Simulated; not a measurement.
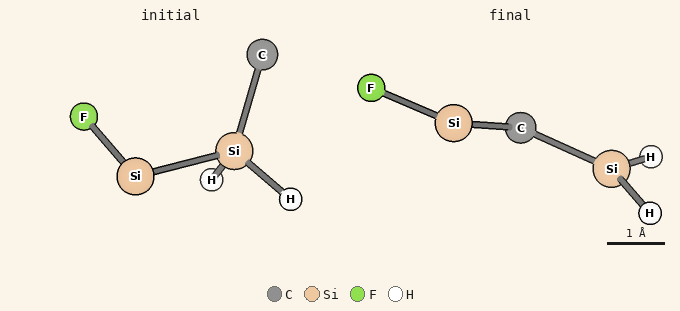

The structure of CH₂FSi₂ (charge +1) before (left) and after (right) a relaxation, at one scale.

The picture is a ball-and-stick view, seen at a tilt.



Computed with RKS PBE-D4/def2-SVP. (force threshold 0.03 eV/Å; at most 250 steps)

Question: Summarise the run.

Answer: After 23 geometry steps the energy has fallen by 5.134 eV. The largest force component goes from 4.9 to 0.019 eV/Å. The atom that moves furthest after the best rigid fit is the C atom (1.93 Å). Largest moves by element: C 1.93 Å, H 1.85 Å, F 1.44 Å, Si 1.01 Å. Among the contacts that change: C–Si 3.308 → 1.699 Å, Si–Si 2.040 → 3.188 Å, H–Si 1.420 → 1.492 Å, C–Si 1.777 → 1.758 Å. New bonds form: C–Si (3.31 → 1.70 Å). Bonds break: Si–Si (2.04 → 3.19 Å). Bond angles that change, for instance: C–Si–H 115.0° → 125.2°, H–Si–H 109.7° → 119.6°, C–Si–H 108.3° → 115.2°. Cost: 26 s on 2 threads of Arm Neoverse V2, with other jobs on the host.
